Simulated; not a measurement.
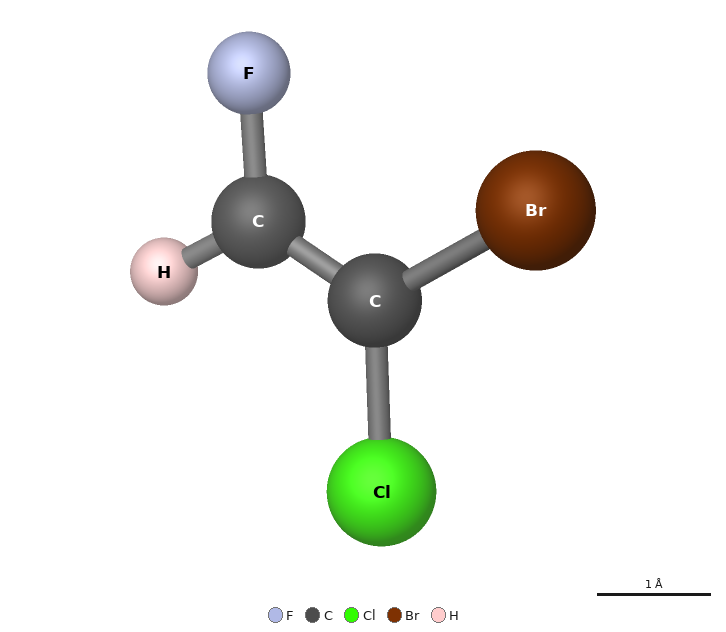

The picture shows the input geometry.

The calculation was set up as follows.

```yaml
crystal:
  periodic: [false, false, false]
  atoms:
    - {symbol: F, position_ang: [-0.936009, 1.265295, 0.861665]}
    - {symbol: C, position_ang: [-0.448809, 0.063282, 0.592558]}
    - {symbol: C, position_ang: [0.355960, -0.157166, -0.437403]}
    - {symbol: Cl, position_ang: [0.956509, -1.727503, -0.739711]}
    - {symbol: Br, position_ang: [0.876649, 1.204671, -1.602792]}
    - {symbol: H, position_ang: [-0.762201, -0.712679, 1.279483]}
basis:
  gaussian: {orbitals: "6-31G*"}
magnetization: {spin_polarized: true, initial_magnetization: 0}
hamiltonian: {xc: {name: revPBE}}
md: {timestep: 0.5 fs, n_steps: 30, ensemble: nvt_langevin, temperature: 1500, initial_velocities: maxwell_boltzmann, friction: 0.01, seed: 516}
```

It was started with:

```sh
dft run in.yaml --threads 4 --pin off --events-out ev --progress --plain --max-ram 10444MiB
```

Result (its end):

```
mean field -87356.24841021 eV, -3210.2829168834 hartree, gradient 1.7e-5 eV, S^2 0.000000; 1 other end points of the search recorded, 0 dependent functions left out
the calculation of the forces begins
reference -87356.24844129 eV, -3210.2829180254 hartree; 37, 37 occupied and 64, 64 virtual orbitals, 1075 factors
md step    30: t =    15.00 fs  T =   907.6 K  F+E_penalty+E_count = -87356.24841021 eV  E_kin = 0.703882 eV  (32 SCF iters)
Total energy: -87356.24844129 eV, -3210.2829180254 hartree
Atom 0 at    -0.845447     1.275364     0.834190 Å, force    -0.526325    -0.459721     0.193210 eV/Å
Atom 1 at    -0.451938     0.003500     0.519110 Å, force    -2.374962     1.324868     3.624418 eV/Å
Atom 2 at     0.392696    -0.127470    -0.438198 Å, force     2.435003    -2.542272    -2.828696 eV/Å
Atom 3 at     1.019009    -1.804192    -0.711166 Å, force    -0.147609     0.874232    -0.155332 eV/Å
Atom 4 at     0.808251     1.237180    -1.614218 Å, force     0.499957     0.478306    -0.560629 eV/Å
Atom 5 at    -0.809328    -0.777444     1.214090 Å, force     0.113937     0.324589    -0.272971 eV/Å
Dipole moment:    -0.121060    -0.062817     0.131233 e Å
```

The calculation finished and met its thresholds.

The calculation behind this (6 atoms in its input) took 23 s on 4 threads of Intel Xeon 6975P-C. The host was shared with other jobs. The program was a development build.
